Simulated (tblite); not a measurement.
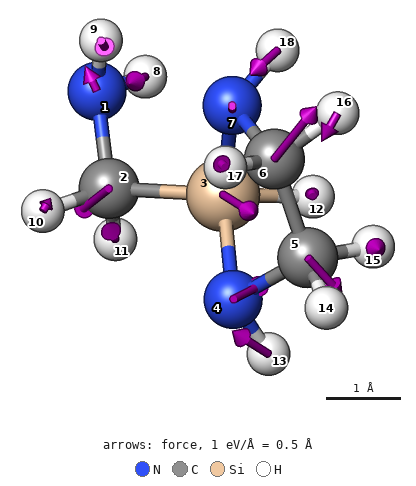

Starting geometry of C$_{3}$H$_{11}$N$_{3}$Si with the computed forces as purple arrows. Style: ball-and-stick. Shown from a free direction.

Level of theory: GFN2-xTB geometry optimisation, gas phase in tblite. 

**What follows when this structure is relaxed?**

It isn't relaxed: the largest force vector, on Si3, is 2.85 eV/Å. The final displacements follow the starting forces only in part (cosine between the two patterns 0.32). After 100 geometry steps the energy has fallen by 100.6 kJ/mol. The atom that moves furthest after the best rigid fit is H18 (0.68 Å). By element the largest moves are H 0.68 Å, N 0.47 Å, Si 0.23 Å, C 0.12 Å. Some distances before and after: Si3–N4 1.809 → 1.720 Å, C2–Si3 1.817 → 1.905 Å, N4–H13 1.058 → 1.006 Å, N7–H18 1.051 → 1.006 Å. Among the angles between lasting bonds that change: Si3–N7–H18 104.4° → 125.6°, Si3–N4–H13 105.1° → 123.3°, Si3–N4–C5 96.3° → 109.4°.

Time and hardware: the GFN2-xTB geometry optimisation behind this (18 atoms in its input) needed 0.68 s of wall time on one thread of Arm Neoverse V1, with a peak memory of 0.18 GiB. The host was shared with other jobs, which can slow a run.
